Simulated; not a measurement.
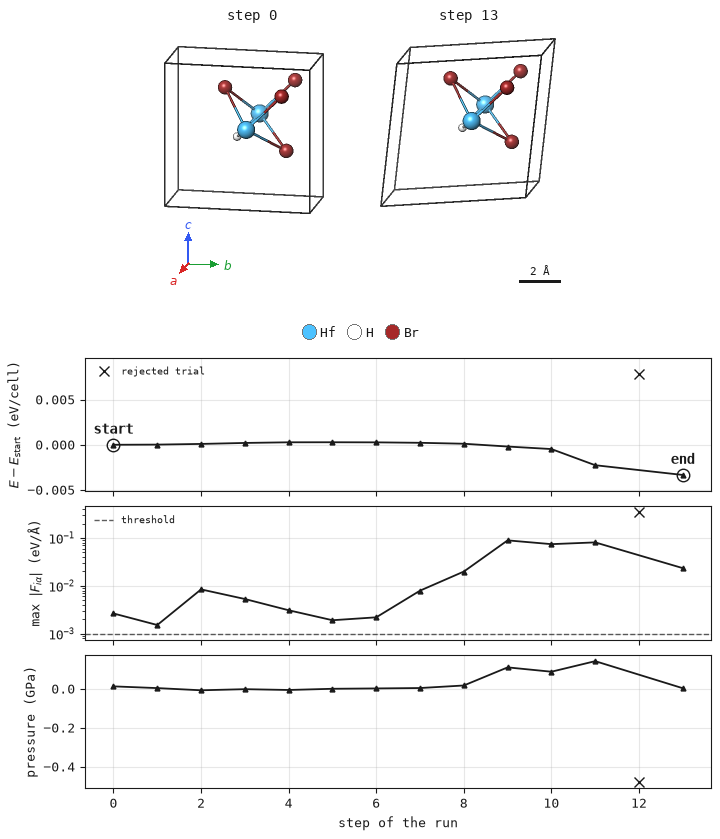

First and last geometry of a relaxation of a crystal of HfHBr$_{3}$ (a generated structure, set up in Amm2), with the history of the run. The picture is a ball-and-stick view of the cell of the calculation, seen slightly off an axis.

Method: DFT PBE, scalar-relativistic, plane waves, PAW.

Input
```yaml
crystal:
  lattice:
    - [3.4174150201, 0.0, 0.0]
    - [0.0, 5.0930476299, 5.0841449916]
    - [0.0, -5.0930476299, 5.0841449916]
  atoms:
    - { symbol: Hf, position: [0.0, 0.5617192763, 0.5617192763] }
    - { symbol: H, position: [0.5, 0.4518051827, 0.4518051827] }
    - { symbol: Br, position: [0.5, 0.7923749135, 0.3688572462] }
    - { symbol: Br, position: [0.5, 0.3688572462, 0.7923749135] }
    - { symbol: Br, position: [0.0, 0.8064203212, 0.8064203212] }
basis:
  ecutwfc: 420
kpoints:
  mp_grid: { grid: [8, 4, 4] }
hamiltonian:
  xc: pbe
scf:
  occupations: { method: fixed }
output:
  forces: true
  stress: true
  eigenvalues: true
relax:
  adjacent_minimum: "off"
  f_tol: 0.001
  max_steps: 60
  cell: { stress_tol: 0.01 }
```

Command:
```bash
dft run input.yaml --threads 1 --pin off --max-ram 2560MiB --backend cpu --events-out ev --progress --plain --runs-dir out
```

Question: What do the curves and the structures tell?

Answer: The run was cut off at its time limit before the relaxation converged, so the last structure is only a point on the way. The largest moves relative to the cell, 0.24 Å, are those of Br3, Br4 and Br5. Br5 goes along [0 −1 −1]. Largest moves by element: Br 0.24 Å, H 0.16 Å, Hf 0.04 Å. Cell: a 3.417 → 3.419 Å (0.0 %), b = c 7.196 → 7.239 Å (+0.6 %), α 90.1° → 77.5°. Volume −1.2 %. The space group stays Amm2 (No. 38). After 12 accepted moves (13 points after the start) the energy has fallen by 3.3 meV per cell of the calculation. Largest force component: 0.0027 eV/Å at the start, 0.023 eV/Å at the end. The pressure goes from 0.01 to 0.00 GPa. The line search rejected the trial step at point 12 of the run, counted from 0. The run took 8.4 min on 1 thread of Intel(R) Xeon(R) Processor @ 2.50GHz (Skylake/Cascade Lake), on a shared host, peak memory 0.47 GiB.
